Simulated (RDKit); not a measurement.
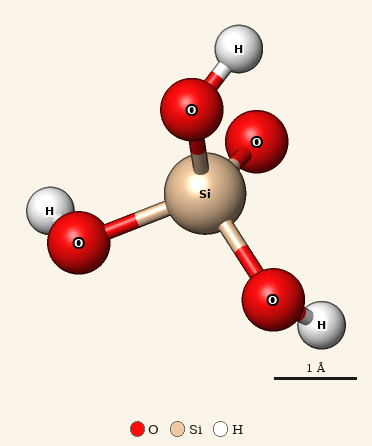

*The starting structure (ball-and-stick view, seen at a tilt).*

# Geometry relaxation of SiH$_{3}$O$_{4}$ (charge −1)

The run: geometry relaxation of SiH$_{3}$O$_{4}$, charge −1. Method and program: UFF (RDKit 2026.09.1).

The geometry comes from this level: PBE0-D4/def2-TZVPD.

Input (ff.py):
```python
# UFF minimise with RDKit
import json
import numpy as np
from rdkit import Chem
from rdkit.Chem import AllChem

molecule = Chem.MolFromMolFile("mol.sdf", removeHs=False)
symbols = [a.GetSymbol() for a in molecule.GetAtoms()]
start = molecule.GetConformer().GetPositions().copy()

ff = AllChem.UFFGetMoleculeForceField(molecule)
e0 = ff.CalcEnergy()
print(f"start   E = {e0:.5f} kcal/mol")
path, flag, n = [], 1, 0
while flag and n < 2000:
    flag = ff.Minimize(maxIts=20, forceTol=0.0001)
    n += 20
    path.append((n, ff.CalcEnergy(), molecule.GetConformer().GetPositions().tolist()))
    print(f"{n:5d}   E = {path[-1][1]:.5f} kcal/mol")
print("converged" if flag == 0 else "iteration limit reached")
final = molecule.GetConformer().GetPositions()
for a, p in zip(symbols, final):
    print(f"{a:<2} {p[0]:11.5f} {p[1]:11.5f} {p[2]:11.5f}")
print(f"energy gained {e0 - path[-1][1]:.4f} kcal/mol")
json.dump(dict(symbols=symbols, start=start.tolist(), start_energy=e0, energy=path[-1][1], final=final.tolist(), path=path, success=flag == 0), open("results.json", "w"))
```

File mol.sdf:
```

     RDKit          3D

  8  7  0  0  0  0  0  0  0  0999 V2000
   -1.4135    0.1978    0.8250 O   0  0  0  0  0  0  0  0  0  0  0  0
   -0.0780    0.0109    0.0456 Si  0  0  0  0  0  4  0  0  0  0  0  0
    1.3193    0.1275    0.9788 O   0  0  0  0  0  0  0  0  0  0  0  0
    0.1919    1.1221   -1.1910 O   0  0  0  0  0  0  0  0  0  0  0  0
    0.0990   -1.4751   -0.7273 O   0  0  0  0  0  0  0  0  0  0  0  0
    1.0741    0.5638    1.7966 H   0  0  0  0  0  0  0  0  0  0  0  0
   -0.6537    1.5258   -1.3939 H   0  0  0  0  0  0  0  0  0  0  0  0
   -0.5391   -2.0728   -0.3339 H   0  0  0  0  0  0  0  0  0  0  0  0
  2  1  1  0
  3  2  1  0
  4  2  1  0
  5  2  1  0
  6  3  1  0
  7  4  1  0
  8  5  1  0
M  CHG  1   1  -1
M  END
$$$$
```

Run on 1 thread of Arm Neoverse N1, 24 GiB of memory available, shared host.

Launched with:
```bash
python ff.py
```

Output:
```
start   E = 19.21086 kcal/mol
   20   E = 0.26213 kcal/mol
   40   E = -0.19178 kcal/mol
   60   E = -0.29892 kcal/mol
   80   E = -0.30454 kcal/mol
  100   E = -0.30454 kcal/mol
converged
O     -1.53681     0.23626     0.89533
Si    -0.06648     0.01022     0.03872
O      1.22752    -0.15305     1.15484
O      0.22042     1.36582    -0.97462
O     -0.17526    -1.40843    -0.92171
H      1.22729     0.69566     1.66516
H     -0.55908     1.39233    -1.58489
H     -0.33760    -2.13881    -0.27293
energy gained 19.5154 kcal/mol
```

Trajectory as extended XYZ (Å, eV, eV/Å), 5 frames, from step=20 to step=100:
```
8
Properties=species:S:1:pos:R:3 step=20 energy=0.01137
O    -1.4259    0.1962    0.8430
Si    0.0474   -0.0213   -0.0167
O     1.3531    0.0335    1.0927
O     0.2303    1.2326   -1.1777
O     0.0438   -1.5392   -0.8198
H     1.0606    0.6656    1.7977
H    -0.6929    1.5120   -1.4017
H    -0.6164   -2.0794   -0.3177
8
Properties=species:S:1:pos:R:3 step=40 energy=-0.00832
O    -1.4893    0.2059    0.8620
Si   -0.0111   -0.0031    0.0129
O     1.2875   -0.0835    1.1335
O     0.2320    1.3240   -1.0504
O    -0.0715   -1.4604   -0.8927
H     1.1592    0.7031    1.7219
H    -0.6378    1.4385   -1.5152
H    -0.4690   -2.1245   -0.2723
8
Properties=species:S:1:pos:R:3 step=60 energy=-0.01296
O    -1.5296    0.2304    0.8863
Si   -0.0559    0.0069    0.0342
O     1.2371   -0.1445    1.1530
O     0.2263    1.3588   -0.9856
O    -0.1546   -1.4167   -0.9191
H     1.2179    0.6990    1.6718
H    -0.5742    1.4038   -1.5684
H    -0.3669   -2.1377   -0.2724
8
Properties=species:S:1:pos:R:3 step=80 energy=-0.01321
O    -1.5370    0.2359    0.8953
Si   -0.0665    0.0101    0.0389
O     1.2273   -0.1531    1.1552
O     0.2204    1.3659   -0.9742
O    -0.1750   -1.4084   -0.9218
H     1.2278    0.6962    1.6646
H    -0.5589    1.3921   -1.5849
H    -0.3381   -2.1388   -0.2732
8
Properties=species:S:1:pos:R:3 step=100 energy=-0.01321
O    -1.5368    0.2363    0.8953
Si   -0.0665    0.0102    0.0387
O     1.2275   -0.1530    1.1548
O     0.2204    1.3658   -0.9746
O    -0.1753   -1.4084   -0.9217
H     1.2273    0.6957    1.6652
H    -0.5591    1.3923   -1.5849
H    -0.3376   -2.1388   -0.2729
```

Summary:

- outcome: converged
- total energy: −0.000485 hartree
- peak memory: 0.073 GiB

Time and hardware: the RDKit run behind this (8 atoms in its input) took 0.28 s (wall time) on one thread of Arm Neoverse N1. The machine was shared with other jobs, which can slow a run.
